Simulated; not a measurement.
## Electronic structure of C2H6AlF (SMILES C[CH](F)[AlH2]) in real space

The calculation's input:

```
crystal:
  periodic: [false, false, false]
  atoms:
    - {symbol: C, position_ang: [-0.591600, 0.047635, -1.159837]}
    - {symbol: C, position_ang: [-0.063034, -0.642810, 0.081055]}
    - {symbol: F, position_ang: [-1.141684, -1.267762, 0.739571]}
    - {symbol: Al, position_ang: [0.891340, 0.549237, 1.358388]}
    - {symbol: H, position_ang: [-1.116276, -0.661046, -1.807583]}
    - {symbol: H, position_ang: [-1.288687, 0.853034, -0.913537]}
    - {symbol: H, position_ang: [0.236199, 0.478130, -1.731334]}
    - {symbol: H, position_ang: [0.604338, -1.456773, -0.237403]}
    - {symbol: H, position_ang: [0.281052, 0.865445, 2.785454]}
    - {symbol: H, position_ang: [2.271455, 1.183710, 0.888327]}
basis:
  gaussian: {orbitals: def2-TZVPP}
hamiltonian: {xc: pbe0, dispersion: d4}
output: {orbitals: {seedname: orbitals}}
```

Command:

```sh
dft run in.yaml --threads 2 --pin off --events-out ev --progress --plain --max-ram 4352MiB
```

Geometry: PBE0-D4/def2-TZVP.

Level of theory: RKS PBE0-D4/def2-TZVPP.

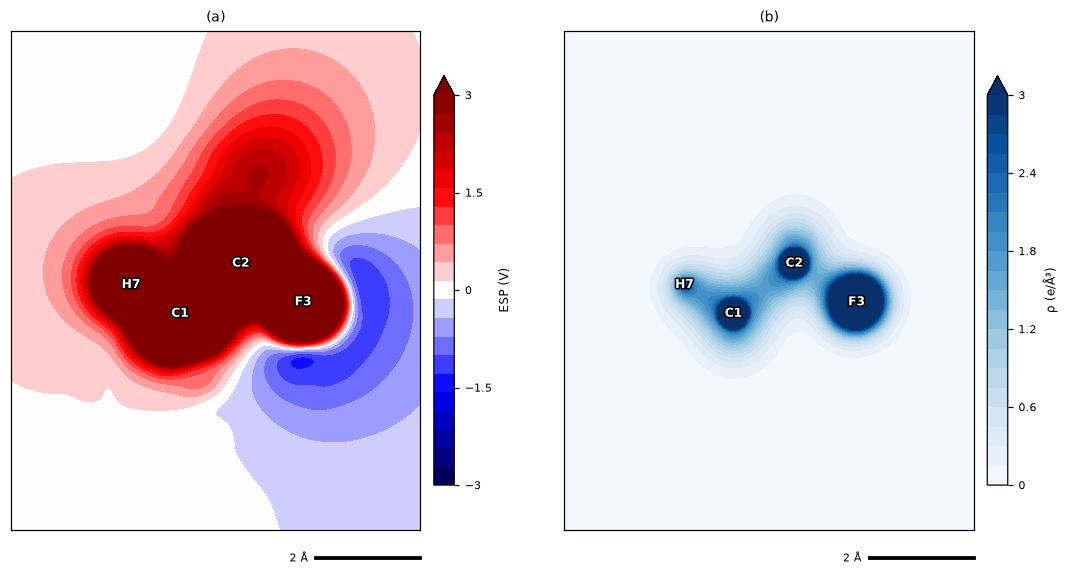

Figure 1. (a) electrostatic potential; (b) electron density on the plane of atoms C2, C1 and H7.

What do the fields say about this system?

- Atoms in the plane: C, F and H.
- C–F (1.41 Å): the density is about 1.9 e/Å³ at the midpoint, with its minimum of 1.5 e/Å³ about 0.5 Å from C.
- C–C (1.52 Å): the density is about 1.7 e/Å³ at the midpoint.
- C–H (1.09 Å): ρ at the midpoint is about 2 e/Å³.
- In this plane, outside the dense part of the molecule, the potential is most negative (−1.4 V) near F3.

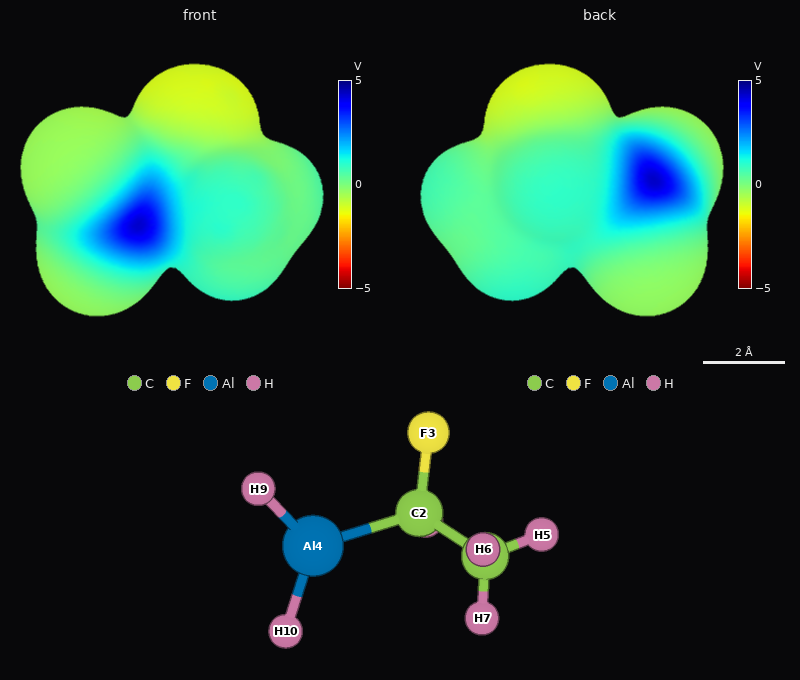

Figure 2. The electrostatic potential painted on the density surface at 0.002 e/bohr³, seen from the front and from behind; red is negative and blue positive. The bare structure is drawn below in the same view.

Where is the surface potential most negative and most positive?

The most negative region (about −1.2 V) lies over F3, the most positive (about +4.1 V) over Al4.

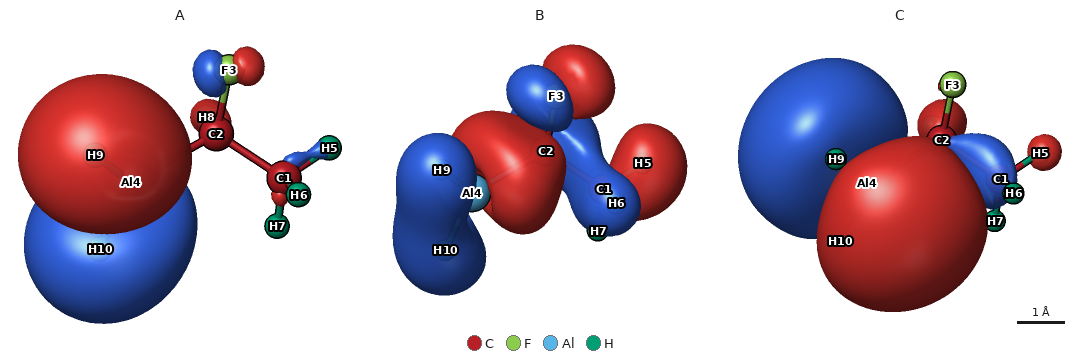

Figure 3. Three frontier orbitals at ±0.06 Å⁻³ᐟ² (blue and red are the two phases), in no order.

Order the three orbitals by energy and name them.

A is the HOMO−1 (−8.59 eV). By Hirshfeld shares it lies mainly on Al4 (about 35 %), H9 (about 30 %) and H10 (about 30 %). B is the HOMO (−7.47 eV). It lies mainly on C2 (about 35 %), Al4 (about 20 %), F3 (about 20 %) and C1 (about 5 %). C is the LUMO (−1.61 eV). By Hirshfeld shares it lies mainly on Al4 (about 75 %).

What is the HOMO–LUMO gap?

5.86 eV between the orbital energies.

The PBE0-D4/def2-TZVPP single point behind this (10 atoms in its input) needed 3.3 s on 2 threads of Arm Neoverse V1. The host was shared with other jobs. The program was a development build.
